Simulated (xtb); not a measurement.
# C2H5AlO2 (SMILES C=[CH][Al]([OH])[OH]): levels of theory compared

We compute a comparison of 3 runs (GFN2-xTB, GFN0-xTB, GFN1-xTB) of C2H5AlO2. 

The calculation is run with xtb 6.7.1 later snapshot.

3 further runs of the same task are left out: 2 that didn't finish, 1 set aside as unsound or not needed.

### Step 1. Starting point

C2H5AlO2: 10 atoms, total charge 0, spin state singlet. As SMILES, `C=[CH][Al]([OH])[OH]`. The shape was relaxed beforehand at GFN2-xTB. This is one conformer, not always the lowest.

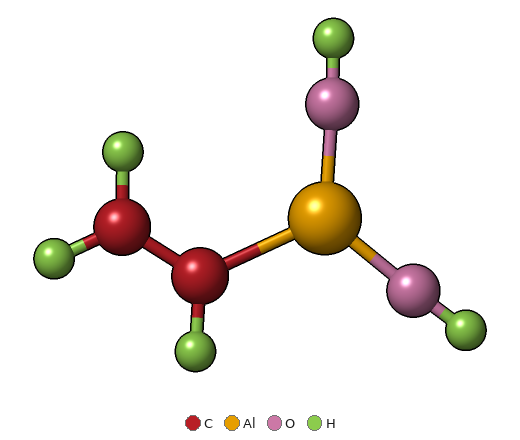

Viewed from a chosen angle; carbon red, aluminium amber, oxygen pink, hydrogen green.

### Step 2. Energy and gradient at GFN2-xTB (run 1)

Input file coord:

```
$coord
     -1.886154542250     -2.878827675516     -1.232460481220  c
      0.332383928060     -1.721710574885     -1.129716071824  c
      0.866911859672      1.505261344571      0.691507480784  al
     -1.557323299304      2.840315057096      2.108613101641  o
      3.766375344469      2.624924073411      0.643943074227  o
     -3.535413017517     -2.105136005572     -0.314866166885  h
     -2.173109454275     -4.644757841718     -2.226777676214  h
      1.932301654214     -2.582991050706     -2.084349018201  h
     -3.000563832465      3.547715134589      2.885649586826  h
      5.411608703091      3.318453561149      0.663955273887  h
$end
```

Launch:

```console
$ xtb coord --grad --json --gfn 2 > coord.out 2> xtb.err
```

The log of the run:

```text
* xtb version 6.7.1
[...]
          :  # basis functions                  31          :
[...]
          :  # electrons                        28          :
[...]
          :  Hamiltonian                  GFN2-xTB          :
[...]
          :  net charge                          0          :
          :  unpaired electrons                  0          :
[...]
   *** convergence criteria satisfied after 13 iterations ***
[...]
         ::                     SUMMARY                     ::
         :::::::::::::::::::::::::::::::::::::::::::::::::::::
         :: total energy             -16.108836562000 Eh    ::
         :: gradient norm              0.000277226052 Eh/a0 ::
         :: HOMO-LUMO gap              4.466931671255 eV    ::
         ::.................................................::
         :: SCC energy               -16.296673821371 Eh    ::
         :: -> isotropic ES            0.084682267099 Eh    ::
         :: -> anisotropic ES          0.005987582437 Eh    ::
         :: -> anisotropic XC          0.000957295680 Eh    ::
         :: -> dispersion             -0.004479304752 Eh    ::
         :: repulsion energy           0.187837259372 Eh    ::
         :: add. restraining           0.000000000000 Eh    ::
         :: total charge              -0.000000000000 e     ::
         :::::::::::::::::::::::::::::::::::::::::::::::::::::
[...]
        14        2.0000           -0.3842300             -10.4554 (HOMO)
        15                         -0.2200733              -5.9885 (LUMO)
[...]
          | TOTAL ENERGY              -16.108836562000 Eh   |
          | GRADIENT NORM               0.000277226052 Eh/α |
          | HOMO-LUMO GAP               4.466931671255 eV   |
           -------------------------------------------------
[...]
```

Standard error:

```text
normal termination of xtb
```

Run time: 0.021 s. Hardware: 1 thread of Arm Neoverse V2, shared host.

### Step 3. Energy and gradient at GFN0-xTB (run 2)

Input file input.inp:

```
$chrg 0
$spin 0
$end
```

Input file struc.tmol:

```
$coord
     -1.886154542250     -2.878827675516     -1.232460481220  c
      0.332383928060     -1.721710574885     -1.129716071824  c
      0.866911859672      1.505261344571      0.691507480784  al
     -1.557323299304      2.840315057096      2.108613101641  o
      3.766375344469      2.624924073411      0.643943074227  o
     -3.535413017517     -2.105136005572     -0.314866166885  h
     -2.173109454275     -4.644757841718     -2.226777676214  h
      1.932301654214     -2.582991050706     -2.084349018201  h
     -3.000563832465      3.547715134589      2.885649586826  h
      5.411608703091      3.318453561149      0.663955273887  h
$end
```

Launch:

```console
$ xtb struc.tmol --grad --gfn 0 --input input.inp --parallel 1 > struc.out 2> xtb.err
```

The log of the run:

```text
* xtb version 6.7.1
[...]
          :  # basis functions                  36          :
[...]
          :  # electrons                        28          :
[...]
 Zeroth order Hamiltonian       ...        0 min,  0.000 sec ( 18.600%)
[...]
         ::                     SUMMARY                     ::
         :::::::::::::::::::::::::::::::::::::::::::::::::::::
         :: total energy             -14.762972833233 Eh    ::
         :: gradient norm              0.027751831826 Eh/a0 ::
         :: HOMO-LUMO gap              4.027140377564 eV    ::
         ::.................................................::
         :: H0 energy                -14.821584459010 Eh    ::
         :: repulsion energy           0.184704340685 Eh    ::
         :: electrostat energy        -0.123913993376 Eh    ::
         :: -> Gsolv                   0.000000000000 Eh    ::
         ::    -> Gsasa                0.000000000000 Eh    ::
         ::    -> Gshift               0.000000000000 Eh    ::
         :: dispersion energy         -0.002178721532 Eh    ::
         :: short-range corr.         -0.000000000000 Eh    ::
         :: add. restraining           0.000000000000 Eh    ::
         :: total charge               0.000000000000 e     ::
         :::::::::::::::::::::::::::::::::::::::::::::::::::::
[...]
        14        2.0000           -0.4243281             -11.5466 (HOMO)
        15                         -0.2763335              -7.5194 (LUMO)
[...]
          | TOTAL ENERGY              -14.762972833233 Eh   |
          | GRADIENT NORM               0.027751831826 Eh/α |
          | HOMO-LUMO GAP               4.027140377564 eV   |
           -------------------------------------------------
[...]
```

Standard error:

```text
normal termination of xtb
```

Run time: 0.017 s. Hardware: 1 thread of Arm Neoverse V2, shared host.

### Step 4. Energy and gradient at GFN1-xTB (run 3)

Input file .CHRG:

```
0
```

Input file .UHF:

```
0
```

Input file start.xyz:

```xyz
10

C     -0.99811000    -1.52341000    -0.65219000
C      0.17589000    -0.91109000    -0.59782000
Al     0.45875000     0.79655000     0.36593000
O     -0.82410000     1.50303000     1.11583000
O      1.99308000     1.38905000     0.34076000
H     -1.87086000    -1.11399000    -0.16662000
H     -1.14996000    -2.45790000    -1.17836000
H      1.02253000    -1.36686000    -1.10299000
H     -1.58783000     1.87737000     1.52702000
H      2.86370000     1.75605000     0.35135000
```

Launch:

```console
$ xtb start.xyz --gfn 1 --json --grad --parallel 1 > start.out
```

The log of the run:

```text
* xtb version 6.7.1
[...]
          :  # basis functions                  36          :
[...]
          :  # electrons                        28          :
[...]
          :  Hamiltonian                  GFN1-xTB          :
[...]
          :  net charge                          0          :
          :  unpaired electrons                  0          :
[...]
   *** convergence criteria satisfied after 9 iterations ***
[...]
         ::                     SUMMARY                     ::
         :::::::::::::::::::::::::::::::::::::::::::::::::::::
         :: total energy             -17.679428815664 Eh    ::
         :: gradient norm              0.039853334965 Eh/a0 ::
         :: HOMO-LUMO gap              4.924061267777 eV    ::
         ::.................................................::
         :: SCC energy               -17.858324252470 Eh    ::
         :: -> electrostatic           0.099310313935 Eh    ::
         :: repulsion energy           0.181594791440 Eh    ::
         :: dispersion energy         -0.002699354634 Eh    ::
         :: halogen bond corr.         0.000000000000 Eh    ::
         :: add. restraining           0.000000000000 Eh    ::
         :: total charge              -0.000000000000 e     ::
         :::::::::::::::::::::::::::::::::::::::::::::::::::::
[...]
        14        2.0000           -0.4271110             -11.6223 (HOMO)
        15                         -0.2461551              -6.6982 (LUMO)
[...]
          | TOTAL ENERGY              -17.679428815664 Eh   |
          | GRADIENT NORM               0.039853334965 Eh/α |
          | HOMO-LUMO GAP               4.924061267777 eV   |
           -------------------------------------------------
[...]
```

Standard error:

```text
normal termination of xtb
```

Run time: 0.021 s. Hardware: 1 thread of Arm Neoverse V2, shared host.

### Step 5. Overview of the runs

```csv
run,level,energy (Eh),dipole moment (D),HOMO energy (eV),LUMO energy (eV),wall time
1,GFN2-xTB,-16.108837,0.23,-10.46,-5.99,0.021 s
2,GFN0-xTB,-14.762973,1.19,-11.55,-7.52,0.017 s
3,GFN1-xTB,-17.679429,0.18,-11.62,-6.70,0.021 s
```

### Step 6. Results

```
                       quantity         value
            run 3: total energy  -17.67943 Eh
           run 3: dipole moment        0.18 D
             run 3: HOMO energy     -11.62 eV
             run 3: LUMO energy      -6.70 eV
           run 3: HOMO–LUMO gap       4.92 eV
       run 3: dispersion energy  -7.09 kJ/mol
run 3: largest force on an atom    1.641 eV/Å
```

In words: The dipole moment (its size) runs from 0.18 D (GFN1-xTB) to 1.19 D (GFN0-xTB). The HOMO–LUMO gap runs from 4.03 eV (GFN0-xTB) to 4.92 eV (GFN1-xTB). Force-field and semi-empirical energies have zeros of their own, so their totals don't compare. All runs together took 0.059 s, the longest 0.021 s.
